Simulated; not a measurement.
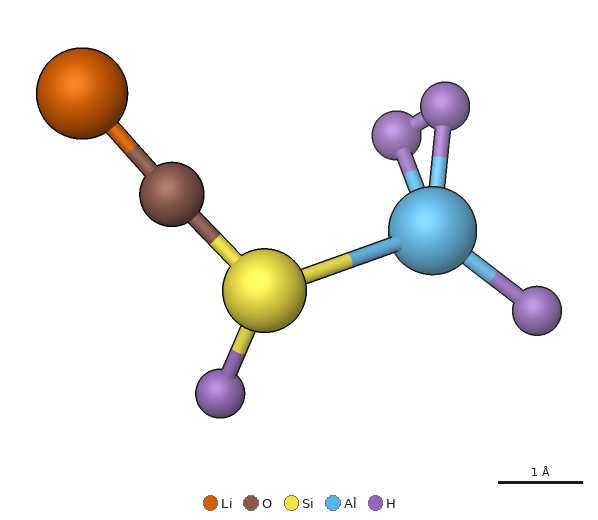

The structure as it stands in the input.

The calculation was set up as follows.

```yaml
crystal:
  periodic: [false, false, false]
  atoms:
    - {symbol: Li, position_ang: [-0.885271, 2.653736, -1.780270]}
    - {symbol: O, position_ang: [-0.531516, 1.141740, -1.318041]}
    - {symbol: Si, position_ang: [-0.166066, -0.328917, -0.792541]}
    - {symbol: Al, position_ang: [0.491060, -0.392189, 1.587602]}
    - {symbol: H, position_ang: [0.952450, -0.964799, -1.578106]}
    - {symbol: H, position_ang: [1.027003, 0.987988, 1.931518]}
    - {symbol: H, position_ang: [0.534929, 0.932092, 2.492646]}
    - {symbol: H, position_ang: [0.905987, -1.736141, 2.352835]}
basis:
  gaussian: {orbitals: def2-SVP}
hamiltonian: {xc: pbe, dispersion: d4}
relax: {f_tol: 0.03, max_steps: 250}
```

Command:

```sh
dft run in.yaml --threads 2 --pin off --events-out ev --progress --plain --max-ram 4352MiB
```

Output (its end):

```
900 factors; their error is unknown
mean field -16773.95683401 eV, -616.4315438535 hartree, gradient 1.9e-5 eV, S^2 0.000000; 1 other end points of the search recorded, 0 dependent functions left out
the calculation of the forces begins
reference -16773.95689760 eV, -616.4315461903 hartree; 21, 21 occupied and 58, 58 virtual orbitals, 900 factors
Total energy: -16774.13388670 eV, -616.4380504198 hartree
Atom 0 at    -0.914047     2.664217    -1.795427 Å, force    -0.003412    -0.015438     0.008132 eV/Å
Atom 1 at    -0.279881     1.276850    -1.200666 Å, force     0.011850     0.007027    -0.002382 eV/Å
Atom 2 at     0.302804    -0.053586    -0.461299 Å, force    -0.003220     0.011285    -0.001776 eV/Å
Atom 3 at    -0.085137    -0.815794     1.798491 Å, force     0.002173    -0.007398    -0.000765 eV/Å
Atom 4 at     0.686458    -1.075792    -1.542611 Å, force    -0.003757    -0.000397     0.001306 eV/Å
Atom 5 at     0.879400     0.844276     1.625636 Å, force     0.008905    -0.002616    -0.004856 eV/Å
Atom 6 at     0.361302     0.910918     2.327719 Å, force    -0.006840     0.005827     0.000427 eV/Å
Atom 7 at     1.377677    -1.457580     2.143800 Å, force    -0.005699     0.001709    -0.000087 eV/Å
Dipole moment:    -0.529520     1.532476    -1.036542 e Å
```

The run behind this (8 atoms in its input) took 29 s of wall time on 2 threads of Arm Neoverse V2. The host was shared, so the time is rough. The program was a development build.
